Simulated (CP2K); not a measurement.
# PBE/DZVP-MOLOPT-SR-GTH (core potential) run of C3H5Cl (allyl chloride)

Aim: the energy change on altering one bond length of C3H5Cl (allyl chloride) at PBE/DZVP-MOLOPT-SR-GTH (core potential), from 2 runs. 

The results are computed with CP2K 2026.2.

1 further run of the same task is left out (set aside as unsound or not needed).

## (1) The molecule

C3H5Cl: 9 atoms, total charge 0, spin state singlet. SMILES: `C=CCCl`. The coordinates come from a PBE0-D4/def2-TZVP relaxation. This is one conformer, not always the lowest.

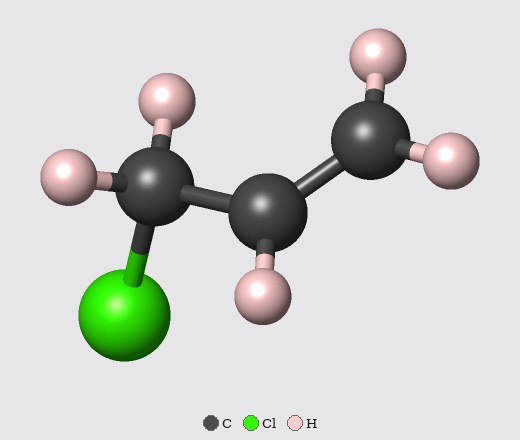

Viewed from a chosen angle; carbon dark grey, chlorine green, hydrogen pink.

## (2) A single-point energy at PBE/DZVP-MOLOPT-SR-GTH (core potential)

mol.inp reads:

```
&GLOBAL
    PROJECT mol
    RUN_TYPE ENERGY
    PRINT_LEVEL MEDIUM
&END GLOBAL

&FORCE_EVAL
    METHOD Quickstep
    &DFT
        BASIS_SET_FILE_NAME BASIS_MOLOPT
        POTENTIAL_FILE_NAME GTH_POTENTIALS
        &QS
            METHOD GPW
            EPS_DEFAULT 1.0E-10
        &END QS
        # real-space grids
        &MGRID
            CUTOFF 400
            REL_CUTOFF 50
            NGRIDS 4
        &END MGRID
        &POISSON
            PERIODIC NONE
            POISSON_SOLVER MULTIPOLE
        &END POISSON
        # SCF settings
        &SCF
            SCF_GUESS ATOMIC
            EPS_SCF 1.0E-06
            MAX_SCF 40
            &OT
                MINIMIZER CG
                PRECONDITIONER FULL_ALL
            &END OT
            &OUTER_SCF
                EPS_SCF 1.0E-06
                MAX_SCF 10
            &END OUTER_SCF
        &END SCF
        # functional
        &XC
            &XC_FUNCTIONAL PBE
            &END XC_FUNCTIONAL
        &END XC
        &PRINT
            &MOMENTS
                PERIODIC F
                REFERENCE COM
                MAX_MOMENT 1
            &END MOMENTS
            &MO_CUBES
                NLUMO 3
                NHOMO -1
                WRITE_CUBE F
            &END MO_CUBES
            &HIRSHFELD OFF
            &END HIRSHFELD
        &END PRINT
    &END DFT
    &SUBSYS
        # box in angstrom
        &CELL
            ABC 9.3 11.5 9.4
            PERIODIC NONE
        &END CELL
        &COORD
            C     -0.295350     1.315190    -0.447700
            C      0.370210     0.171280    -0.388240
            C      0.080190    -0.891510     0.604460
            Cl    -0.392790    -2.419870    -0.209260
            H     -0.044240     2.079040    -1.173800
            H     -1.115830     1.528620     0.230150
            H      1.180420    -0.031190    -1.083310
            H     -0.740340    -0.613990     1.264520
            H      0.957740    -1.137570     1.203200
        &END COORD
        &TOPOLOGY
            &CENTER_COORDINATES
            &END CENTER_COORDINATES
        &END TOPOLOGY
        &KIND C
            BASIS_SET DZVP-MOLOPT-SR-GTH-q4
            POTENTIAL GTH-PBE-q4
        &END KIND
        &KIND Cl
            BASIS_SET DZVP-MOLOPT-SR-GTH-q7
            POTENTIAL GTH-PBE-q7
        &END KIND
        &KIND H
            BASIS_SET DZVP-MOLOPT-SR-GTH-q1
            POTENTIAL GTH-PBE-q1
        &END KIND
    &END SUBSYS
&END FORCE_EVAL
```

Run with:

```console
$ OMP_NUM_THREADS=1 cp2k.psmp -i mol.inp -o mol.out
```

The log of the run:

```text
CP2K| version string:                                       CP2K version 2026.2
[...]
 GLOBAL| Method name                                                        CP2K
[...]
 GLOBAL| Run type                                                         ENERGY
[...]
 DFT| Spin restricted Kohn-Sham (RKS) calculation                            RKS
 DFT| Multiplicity                                                             1
[...]
 DFT| Charge                                                                   0
[...]
 FUNCTIONAL| PBE:
 QS| Method:                                                                 GPW
[...]
 QS| Density cutoff [a.u.]:                                                200.0
[...]
 QS| Relative density cutoff [a.u.]:                                        25.0
[...]
                             - Atoms:                                          9
[...]
                             - Spherical basis functions:                     77
[...]
 Number of electrons:                                                         24
[...]
     1 OT CG       0.15E+00    1.3     0.22658882       -31.5354846401 -3.15E+01
[...]
    31 OT CG       0.10E+00    1.4     0.00000098       -34.9934424980 -1.26E-10
  *** SCF run converged in    31 steps ***
[...]
  Overlap energy of the core charge distribution:               0.00000281358846
  Self energy of the core charge distribution:                -80.77116137200852
  Core Hamiltonian energy:                                     22.80303962973950
  Hartree energy:                                              32.89685065063969
  Exchange-correlation energy:                                 -9.92217421997615
  Total energy:                                               -34.99344249801702
[...]
                     Mulliken Population Analysis
 #  Atom  Element  Kind  Atomic population                           Net charge
       1     C        1          4.107085                             -0.107085
       2     C        1          4.000317                             -0.000317
       3     C        1          4.218657                             -0.218657
       4     Cl       2          7.049969                             -0.049969
       5     H        3          0.941105                              0.058895
       6     H        3          0.945953                              0.054047
       7     H        3          0.935643                              0.064357
       8     H        3          0.903229                              0.096771
       9     H        3          0.898042                              0.101958
 # Total charge                             24.000000                  0.000000
[...]
  Dipole moment [Debye]
    X=  0.4593481E+00 Y=  0.1529108E+01 Z=  0.6480440E+00  Total=      1.7231173
[...]
 HOMO - LUMO gap [eV] :    5.326484
 ENERGY| Total FORCE_EVAL ( QS ) energy [hartree]            -34.993442498017025
[...]
```

Wall time 71 s (1 thread of Arm Neoverse V1, shared host); peak memory 0.84 GiB.

## (3) The distorted shape

job.inp reads:

```
&GLOBAL
   PROJECT_NAME job
   RUN_TYPE ENERGY
   PRINT_LEVEL MEDIUM
&END

&FORCE_EVAL
   METHOD Quickstep
   &DFT
      BASIS_SET_FILE_NAME BASIS_MOLOPT
      POTENTIAL_FILE_NAME GTH_POTENTIALS
      CHARGE 0
      MULTIPLICITY 1
      &QS
         METHOD GPW
         EPS_DEFAULT 1.0E-10
      &END
      &MGRID
         CUTOFF 400
         REL_CUTOFF 50
         NGRIDS 4
      &END
      &POISSON
         PERIODIC NONE
         POISSON_SOLVER MULTIPOLE
      &END
      &SCF
         SCF_GUESS ATOMIC
         EPS_SCF 1.0E-06
         MAX_SCF 150
         ADDED_MOS 5
         &DIAGONALIZATION
            ALGORITHM STANDARD
         &END
         &MIXING
            METHOD BROYDEN_MIXING
            ALPHA 0.4
            NBUFFER 8
         &END
      &END
      &XC
         &XC_FUNCTIONAL PBE
         &END
      &END
      &PRINT
         &MOMENTS
            PERIODIC F
            REFERENCE COM
            MAX_MOMENT 1
         &END
         &MO ON
            ENERGIES T
            OCCUPATION_NUMBERS T
            NDIGITS 6
            &EACH
               QS_SCF 0
            &END
            ADD_LAST NUMERIC
         &END
         &HIRSHFELD OFF
         &END
      &END
   &END
   &SUBSYS
      ! vacuum box
      &CELL
         ABC [angstrom] 9.3 12.7 9.4
         PERIODIC NONE
      &END
      &COORD
         UNIT bohr
         C      0.1569342     4.7959681     0.3841757
         C      1.4146603     2.6342914     0.4965388
         C      0.8666019     0.6259094     2.3724699
         Cl    -0.7422655    -4.5728916    -0.3954441
         H      0.6314633     6.2394354    -0.9879545
         H     -1.3935483     5.1992923     1.6651265
         H      2.9457353     2.2516786    -0.8169532
         H     -0.6839750     1.1503462     3.6198025
         H      2.5249311     0.1609234     3.5039245
      &END
      &TOPOLOGY
         &CENTER_COORDINATES
         &END
      &END
      &KIND C
         BASIS_SET DZVP-MOLOPT-SR-GTH-q4
         POTENTIAL GTH-PBE-q4
      &END
      &KIND Cl
         BASIS_SET DZVP-MOLOPT-SR-GTH-q7
         POTENTIAL GTH-PBE-q7
      &END
      &KIND H
         BASIS_SET DZVP-MOLOPT-SR-GTH-q1
         POTENTIAL GTH-PBE-q1
      &END
   &END
&END
```

Run with:

```console
$ OMP_NUM_THREADS=1 cp2k.psmp -i job.inp -o job.out
```

The log of the run, shortened:

```text
CP2K| version string:                                       CP2K version 2026.2
[...]
 GLOBAL| Method name                                                        CP2K
[...]
 GLOBAL| Run type                                                         ENERGY
[...]
 DFT| Spin restricted Kohn-Sham (RKS) calculation                            RKS
 DFT| Multiplicity                                                             1
[...]
 DFT| Charge                                                                   0
[...]
 FUNCTIONAL| PBE:
 QS| Method:                                                                 GPW
[...]
 QS| Density cutoff [a.u.]:                                                200.0
[...]
 QS| Relative density cutoff [a.u.]:                                        25.0
[...]
                             - Atoms:                                          9
[...]
                             - Spherical basis functions:                     77
[...]
 Number of electrons:                                                         24
[...]
     1 NoMix/Diag. 0.40E+00    1.6     0.90083423       -33.9549706585 -3.40E+01
[...]
    23 Broy./Diag. 0.40E+00    2.0     0.00000036       -34.8853105747  1.12E-06
  *** SCF run converged in    23 steps ***
[...]
  Overlap energy of the core charge distribution:               0.00000281212467
  Self energy of the core charge distribution:                -80.77116137200852
  Core Hamiltonian energy:                                     22.47509033434443
  Hartree energy:                                              33.17042147254674
  Exchange-correlation energy:                                 -9.75966382172964
  Total energy:                                               -34.88531057472233
[...]
                     Mulliken Population Analysis
 #  Atom  Element  Kind  Atomic population                           Net charge
       1     C        1          4.035642                             -0.035642
       2     C        1          3.966750                              0.033250
       3     C        1          4.025812                             -0.025812
       4     Cl       2          7.354123                             -0.354123
[...]
  Dipole moment [Debye]
    X=  0.1448453E+01 Y=  0.6442446E+01 Z=  0.1706097E+01  Total=      6.8201098
 ENERGY| Total FORCE_EVAL ( QS ) energy [hartree]            -34.885310574722332
[...]
```

Run time: 44 s. Hardware: 1 thread of Arm Neoverse V1, shared host; peak memory 1.6 GiB.

## (4) Outcome

Level: PBE/DZVP-MOLOPT-SR-GTH (core potential).

| quantity | value |
| --- | --- |
| first shape: total energy | -34.99344 Eh |
| first shape: dipole moment | 1.72 D |
| first shape: HOMO energy | -6.60 eV |
| first shape: LUMO energy | -1.27 eV |
| first shape: HOMO–LUMO gap | 5.33 eV |
| distorted shape: total energy | -34.88531 Eh |
| distorted shape: dipole moment | 6.82 D |
| distorted shape: HOMO energy | -5.75 eV |
| distorted shape: LUMO energy | -5.45 eV |
| distorted shape: HOMO–LUMO gap | 0.30 eV |
| energy change with the C3–Cl4 bond stretched from 1.795 to 3.231 Å | 2.942 eV |

One bond (distorted shape) is far stretched, which a spin-restricted single reference describes badly; a broken-symmetry solution may lie lower. With the C3–Cl4 bond stretched from 1.795 to 3.231 Å the energy rises by 2.94 eV (284 kJ/mol). The first shape isn't relaxed at this level, so the change isn't measured from a minimum. A restricted reference can't describe the breaking bond well at this length.
